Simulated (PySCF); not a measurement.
## Electronic structure of C5H7N2 (SMILES Cc1[c]n(C)nc1) (doublet) in real space

```xyz
14

C    -2.4590    0.3275   -0.2876
C    -1.0336   -0.0052   -0.0296
C     0.1052    0.6775   -0.4068
N     1.1921    0.0409    0.0295
C     2.5714    0.3837   -0.1544
N     0.8328   -1.0625    0.6883
C    -0.4960   -1.1004    0.6605
H    -2.6815    1.3449    0.0312
H    -2.6875    0.2509   -1.3506
H    -3.1026   -0.3600    0.2561
H     3.0135   -0.2134   -0.9562
H     3.1151    0.1822    0.7685
H     2.6483    1.4398   -0.4075
H    -1.0190   -1.9062    1.1364
```

Geometry: GFN2-xTB.

Theory: PySCF, UKS B3LYP, pcH-1 on C H N, non-relativistic, mean-field spin-orbit, GIAO.

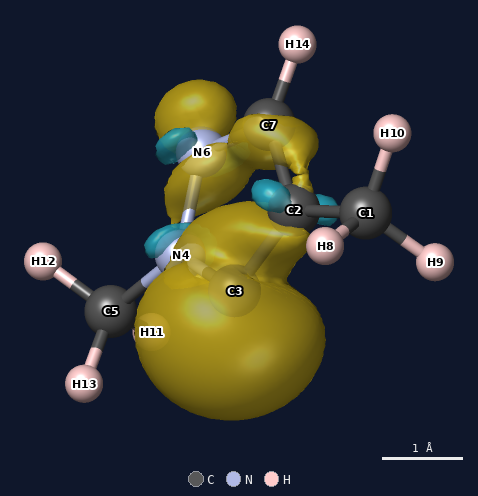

Figure 1. Isosurfaces of the spin density at +0.02 (yellow) and −0.02 e/Å³ (cyan), seen at an oblique angle.

Question: Which atoms carry the spin?

Answer: The unpaired spin (1 electron) lies mostly on C3 (about 0.8), in electrons by Hirshfeld's partition.

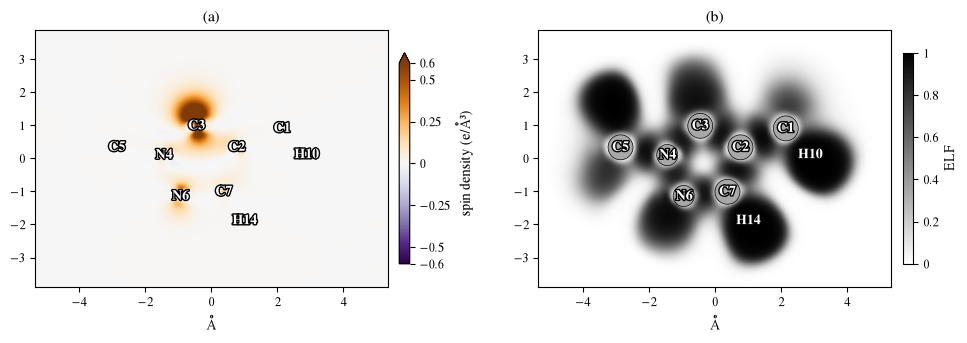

Figure 2. (a) spin density (α minus β); (b) electron localisation function on the plane of atoms C5, N4 and N6. Grey discs cover the atomic cores in the ELF map.

Question: Read the bonding off the picture.

Answer: Atoms in the plane: C, N and H. C–N (1.33 Å): the ELF peaks at about 0.90 between the atoms: localised, covalent bonding. N–N (1.33 Å): the ELF peaks at about 0.90 between the atoms; a covalent bond. C–C (1.38 Å): the ELF peaks at about 0.90 between the atoms, as expected for localised, covalent bonding. C–H (1.07 Å): the ELF climbs to about 1 towards the hydrogen, as it does in any bond to H; a covalent bond by its length. C–N (1.43 Å): the ELF peaks at about 0.95 between the atoms, as expected for a shared electron pair. The ELF also peaks beside N6 and C3, away from the bonds: non-bonding electrons, paired or unpaired.

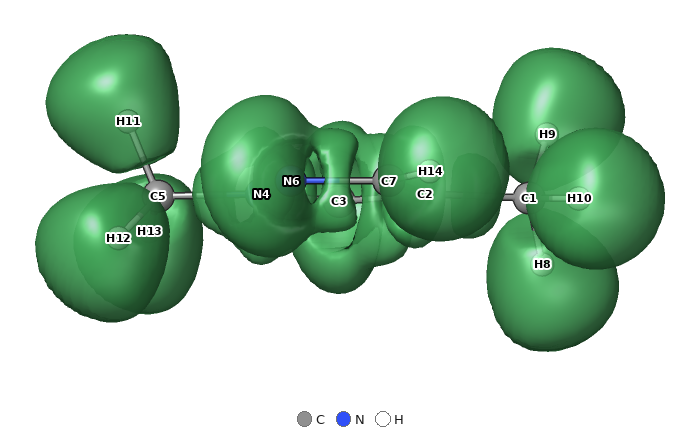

Figure 3. Isosurface of the electron localisation function at 0.75 (green), seen from one side. Only the valence region is drawn (cores and ρ < 0.01 e/Å³ removed).

Question: Identify the bonds, lone pairs and shells in this picture.

Answer: At this value the surface marks out two regions between bonded C–C atoms (shared pairs), seven regions around hydrogen nuclei, one region on C in which the atom's valence shell and bonds are merged and two regions on N in which the atom's valence shell and bonds are merged.

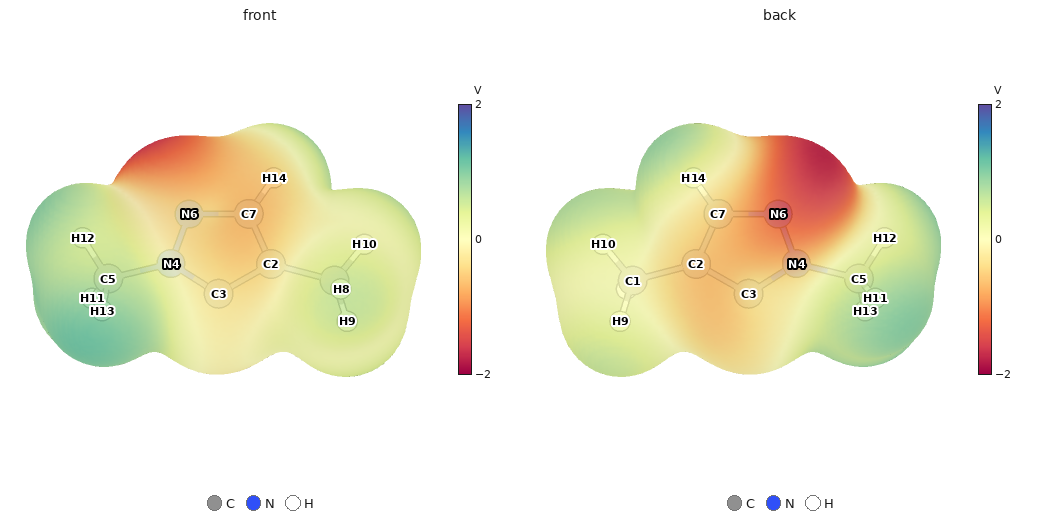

Figure 4. The molecular electrostatic potential painted on the density surface at 0.002 e/bohr³, seen from the front and from behind; red is negative and blue positive.

Question: Describe the electrostatic potential map.

Answer: The most negative region (about −1.7 V) lies over N6, the most positive (about +1.1 V) over H13. N6 is a likely acceptor of a hydrogen bond.

Run time: the PySCF run behind this (14 atoms in its input) took 37 s of wall time on one thread of Intel Xeon 6975P-C, with a peak memory of 0.89 GiB. The host was shared with other jobs.
